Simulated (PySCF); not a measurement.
## Electronic structure of C₃H₁₂AsNSi (SMILES CN(C)C[SiH2][AsH2]) in real space

```yaml
atoms:
  - { symbol: C, position_ang: [-0.6125, 1.4835, -0.1331] }
  - { symbol: N, position_ang: [-0.6555, 0.0618, -0.4075] }
  - { symbol: C, position_ang: [-1.9644, -0.3139, -0.9092] }
  - { symbol: C, position_ang: [-0.2814, -0.6993, 0.7822] }
  - { symbol: Si, position_ang: [1.6320, -0.7475, 0.8320] }
  - { symbol: As, position_ang: [2.0218, -0.5641, -1.4421] }
  - { symbol: H, position_ang: [-1.3504, 1.7821, 0.6277] }
  - { symbol: H, position_ang: [-0.8133, 2.0356, -1.0513] }
  - { symbol: H, position_ang: [0.3802, 1.7550, 0.2259] }
  - { symbol: H, position_ang: [-1.9586, -1.3711, -1.1704] }
  - { symbol: H, position_ang: [-2.1834, 0.2612, -1.8084] }
  - { symbol: H, position_ang: [-2.7622, -0.1344, -0.1726] }
  - { symbol: H, position_ang: [-0.7579, -0.2990, 1.6866] }
  - { symbol: H, position_ang: [-0.6447, -1.7211, 0.6586] }
  - { symbol: H, position_ang: [2.0581, -2.0092, 1.4611] }
  - { symbol: H, position_ang: [2.1409, 0.3056, 1.7324] }
  - { symbol: H, position_ang: [2.2256, 0.9173, -1.3825] }
  - { symbol: H, position_ang: [3.5170, -0.7361, -1.3143] }
```

Geometry: GFN2-xTB.

Method: CAM-B3LYP/def2-SVPD, SCF density, gas phase in PySCF 2.14.0.

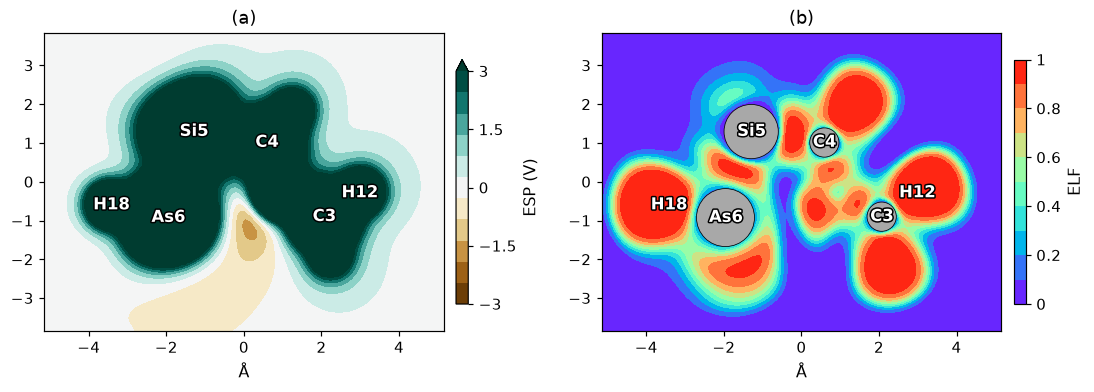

Figure 1. (a) molecular electrostatic potential; (b) ELF on the plane of atoms Si5, As6 and H18. Grey discs cover the atomic cores in the ELF map.

Q: What do the fields say about this system?

A: The plane passes through C, Si, As and H nuclei.
C–Si (1.91 Å): the ELF peaks at about 1 between the atoms (localised, covalent bonding).
Si–As (2.31 Å): the ELF peaks at about 0.95 between the atoms, as expected for a shared electron pair.
C–H (1.10 Å): the ELF climbs to about 1 towards the hydrogen, as it does in any bond to H (an ordinary covalent bond to hydrogen).
As–H (1.51 Å): the ELF climbs to about 1 towards the hydrogen.
The ELF also peaks beside As6, away from the bonds: lone-pair regions.
In this plane, outside the dense part of the molecule, the potential is most negative (−1.6 V) near N2, which lies off the plane.

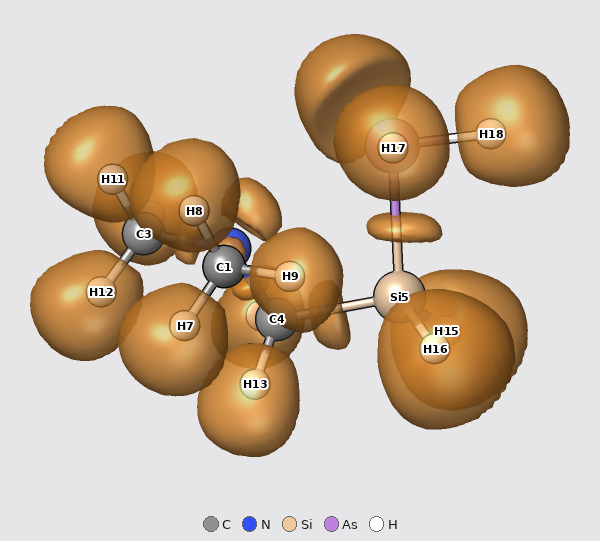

Figure 2. Isosurface of the electron localisation function at 0.85 (orange), seen at an oblique angle. Core shells and regions of very low density are left out.

Q: Describe the localisation domains.

A: The ELF exceeds this value in one region between bonded As–Si atoms (shared pairs), three regions between bonded C–N atoms (shared pairs), one region between bonded C–Si atoms (shared pairs), twelve regions around hydrogen nuclei, one lobe on As, pointing away from the bonds (lone pairs) and one lobe on N, pointing away from the bonds (lone pairs).


C–N (1.45 Å): the ELF peaks at about 0.95 between the atoms: a shared electron pair.

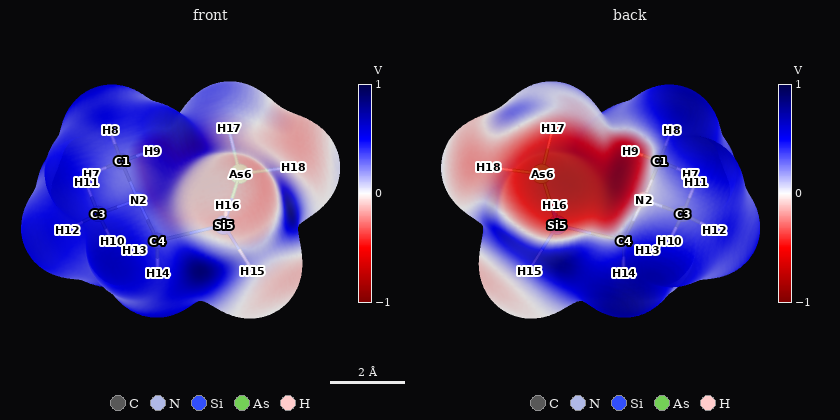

Figure 3. The molecular electrostatic potential painted on the density surface at 0.002 e/bohr³, seen from the front and from behind; red is negative and blue positive.

Q: Which sites attract a positive test charge, and which a negative one?

A: A positive charge is drawn to the negative regions and a negative charge to the positive ones. The most negative region (about −0.8 V) lies over N2 and As6, the most positive (about +0.8 V) over Si5 and H14.

Q: How polar is the molecule by this calculation?

A: Its dipole moment is 1.66 D.

The TDDFT CAM-B3LYP/def2-SVPD run behind this (18 atoms in its input) took 3.6 min of wall time on one thread of Intel Xeon at 2.5 GHz, with a peak memory of 1.1 GiB. The host was shared with other jobs.
